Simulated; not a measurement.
# CH4N2O: harmonic frequencies at the relaxed geometry in Python

At which frequencies does CH4N2O vibrate? The task is harmonic frequencies at the relaxed geometry, for CH4N2O. SMILES: NC(N)=O.

Program: an electronic-structure code, driven from Python. Level of theory: PBE/def2-SVP. These are calculated values, not measurements.

## (1) Starting point

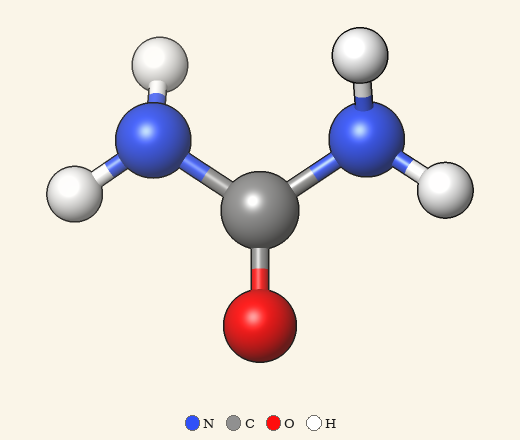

The structure that the script starts from, seen from a chosen angle (nitrogen blue, carbon grey, oxygen red, hydrogen white).

The script holds or builds the structure itself.

## (2) The code

Contents of freq_ch4n2o.py:

```python
"""Harmonic frequencies of CH4N2O at its relaxed geometry."""

import itertools

import dft
from ase.data import atomic_numbers, covalent_radii
import numpy as np

ch4n2o = (
    dft.Crystal.molecule()
    .atom("N", (0.9148, -0.2194, 0.673))
    .atom("C", (0.1034, 0.4262, -0.1916))
    .atom("N", (-1.0302, -0.2567, -0.459))
    .atom("O", (0.3665, 1.5117, -0.6796))
    .atom("H", (0.9563, -1.2224, 0.5618))
    .atom("H", (1.8199, 0.2252, 0.7675))
    .atom("H", (-1.6963, 0.2846, -0.9967))
    .atom("H", (-1.4344, -0.7493, 0.3246))
)

calculation = ch4n2o.calculation().basis(gaussian="def2-SVP").functional("pbe").scf(lower_state_search="standard")
symbols = [site.symbol for site in ch4n2o.cartesian_sites]
start = np.array([site.position_ang for site in ch4n2o.cartesian_sites], dtype=float)
summary = calculation.relax(force_tolerance=0.003, max_steps=100).run(threads=1, backend="cpu").report
end = np.array(summary["positions_ang"])

# pairs closer than 1.2 times the sum of covalent radii, before or after
radius = [covalent_radii[atomic_numbers[s]] for s in symbols]
span = lambda where, i, j: np.linalg.norm(where[i] - where[j])
bonded = [(i, j) for i, j in itertools.combinations(range(len(symbols)), 2) if min(span(start, i, j), span(end, i, j)) < 1.2 * (radius[i] + radius[j])]
print("pair        before    after (A)")
for i, j in bonded:
    print(f"{symbols[i]}{i}-{symbols[j]}{j}".ljust(10), f"{span(start, i, j):8.4f} {span(end, i, j):8.4f}")

# same settings at the minimum
minimum = dft.Crystal.molecule()
for symbol, place in zip(symbols, end):
    minimum = minimum.atom(symbol, place.tolist())
vibrating = (
    minimum.calculation()
    .basis(gaussian="def2-SVP")
    .functional("pbe")
    .scf(lower_state_search="standard")
    .phonons(temperatures=(100, 500, 100))
)
vib = vibrating.run(threads=1, backend="cpu").report["vibrations"]
sums = vib["harmonic_sums"]
modes = [m["omega_inv_cm"] for m in sums["modes_at_gamma"] if m["rigid_motion"] == "no"]
print("frequencies (1/cm):", " ".join(f"{w:.0f}" for w in modes))
print("imaginary modes:", sum(w < 0 for w in modes), " zero-point energy:", round(sums["zero_point_energy_ev"], 4), "eV")
print("T (K)   F_vib (eV)   S_vib (meV/K)   C_vib (meV/K)")
for row in zip(sums["temperatures_k"], sums["vibrational_free_energy_ev"], vib["entropy_ev_per_k"], vib["heat_capacity_ev_per_k"]):
    print(f"{row[0]:6.1f} {row[1]:11.4f} {1000 * row[2]:13.4f} {1000 * row[3]:15.4f}")
```

## (3) The run

Started as:

```sh
$ python freq_ch4n2o.py
```

Log:

```text
pair        before    after (A)
N0-C1        1.3501   1.3928
N0-H4        1.0100   1.0217
N0-H5        1.0128   1.0208
C1-N2        1.3501   1.3928
C1-O3        1.2189   1.2258
N2-H6        1.0128   1.0208
N2-H7        1.0100   1.0217
frequencies (1/cm): 365 416 460 522 523 568 753 943 994 1124 1384 1540 1550 1796 3485 3491 3611 3612
imaginary modes: 0  zero-point energy: 1.6822 eV
T (K)   F_vib (eV)   S_vib (meV/K)   C_vib (meV/K)
 100.0      1.6821        0.0063          0.0327
 200.0      1.6782        0.0874          0.2364
 300.0      1.6629        0.2217          0.4328
 400.0      1.6334        0.3687          0.5903
 500.0      1.5892        0.5144          0.7156
```

It took 81 s on 1 thread of Arm Neoverse V1, shared host; peak memory 0.21 GiB.

## (4) Run by run

From the records of these 2 runs:

| run | kind of run | energy from run 2 (eV) | SCF cycles in all | CPU time (s) |
| --- | --- | --- | --- | --- |
| 1 | relaxation | 0.0000 | 82 | 18 |
| 2 | phonons | 0.0000 | 353 | 62 |

## (5) The relaxation of run 1, step by step

Step by step:

| step | energy from step 1 (eV) | largest force component (eV/Å) |
| --- | --- | --- |
| 1 | 0.0000 | 1.3817 |
| 2 | -0.1135 | 0.7189 |
| 3 | -0.0895 | 1.6012 |
| 4 | -0.1318 | 0.1385 |
| 5 | -0.1331 | 0.0409 |
| 6 | -0.1332 | 0.0620 |
| 7 | -0.1333 | 0.0016 |

Step 1 is the start. Step 3 was tried and not accepted.

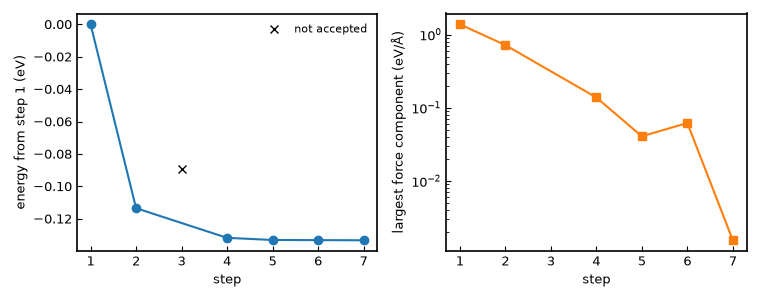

Energy and largest force along the relaxation.

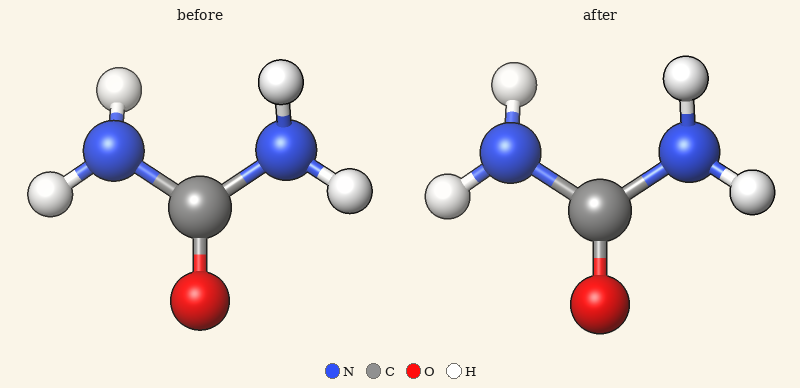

The structure before (left) and after (right) the relaxation, drawn at the same scale.

Before: Bond lengths: N1–C2 1.350 Å, C2–N3 1.350 Å, C2–O4 1.219 Å, N1–H5 1.010 Å, N1–H6 1.013 Å, N3–H7 1.013 Å, N3–H8 1.010 Å. Angles: N1–C2–N3 112.9°, N1–C2–O4 123.5°, N3–C2–O4 123.5°, C2–N1–H5 115.4°, C2–N1–H6 112.8°, H5–N1–H6 114.2°, C2–N3–H7 112.8°, C2–N3–H8 115.4°, H7–N3–H8 114.2°.

After: Bond lengths: N1–C2 1.393 Å, C2–N3 1.393 Å, C2–O4 1.226 Å, N1–H5 1.022 Å, N1–H6 1.021 Å, N3–H7 1.021 Å, N3–H8 1.022 Å. Angles: N1–C2–N3 113.8°, N1–C2–O4 123.1°, N3–C2–O4 123.1°, C2–N1–H5 118.6°, C2–N1–H6 113.1°, H5–N1–H6 114.5°, C2–N3–H7 113.1°, C2–N3–H8 118.6°, H7–N3–H8 114.5°.

## (6) Vibrations

Frequencies (cm⁻¹; negative: imaginary): 365, 416, 460, 522, 523, 568, 753, 943, 994, 1124, 1384, 1540, 1550, 1796, 3485, 3491, 3611, 3612.

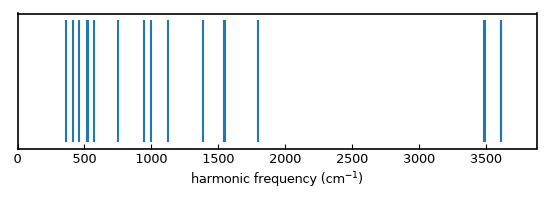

The harmonic frequencies as lines of equal height (no intensities).

## (7) Summary of results

| quantity | value |
| --- | --- |
| runs compared | 2 |
| moves of the relaxation of run 1 | 5 |
| energy gained in run 1 | 0.133 eV |
| last largest force component of run 1 | 0.0016 eV/Å |
| highest frequency | 3612 cm⁻¹ |
| imaginary modes | 0 |
| zero-point energy | 1.682 eV |

**Reading.** Run 1: After 5 moves the largest shift is 0.147 Å. All frequencies are real, so the geometry is a minimum. The values are harmonic; measured fundamentals also hold anharmonic shifts, mostly downward for stretches. Caveats:
- The frequencies are harmonic and unscaled, in a modest basis.
- The result belongs to the one conformer reached from this start, and soft torsions count as harmonic oscillators.
